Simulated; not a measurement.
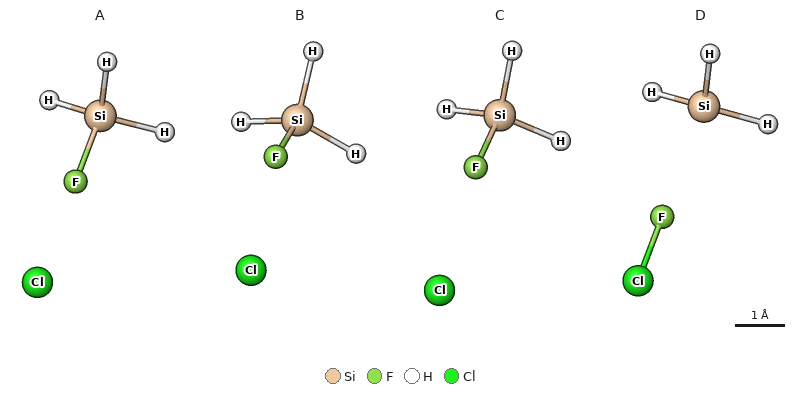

4 geometries from one relaxation of SiH3ClF (multiplicity 2), in shuffled order. A ball-and-stick model, seen from a free direction.

The run was meant to prepare an end point of a later path (reaction) calculation, from a guessed geometry; whether the relaxed structure still is that end point isn't judged here.

Theory: UKS PBE/def2-SVP. Set-up: collinear spin; force threshold 0.03 eV/Å; at most 50 steps.

Put them in the order of the run, from the start to the converged end.

D, A, C, B. They are steps 0, 5, 15, 22, at +81.5 kcal/mol, +2.61 kcal/mol, +1.55 kcal/mol relative to the last. Over 22 geometry steps the energy falls by 81.5 kcal/mol. The largest force component goes from 3.6 to 0.0095 eV/Å. The forces were under the threshold at step 8 (counted from 0), but the run went on from there. The atom that moves furthest after the best rigid fit is the F atom (1.32 Å). Largest moves by element: F 1.32 Å, Cl 1.29 Å, H 0.77 Å, Si 0.46 Å. Among the contacts that change: F–Si 2.785 → 1.664 Å, Cl–Si 4.399 → 3.282 Å, Cl–F 1.614 → 2.529 Å. New bonds form, among them: F–Si (2.78 → 1.66 Å). Bonds break, among them: Cl–F (1.61 → 2.53 Å).

Limits of the set-up: the start holds two separate molecules, 2.8 Å apart at their closest, whose relative position is a soft coordinate and is computed without a dispersion correction.

Timing: the PBE/def2-SVP relaxation behind this (6 atoms in its input) took 72 s of wall time on one thread of Arm Neoverse V1, with a peak memory of 0.13 GiB. Launch command: `dft run input.yaml --threads 1 --pin off --max-ram 2048MiB --backend cpu --events-out ev --progress --plain --runs-dir out`. The host was shared, so the time is rough. The program was a development build.
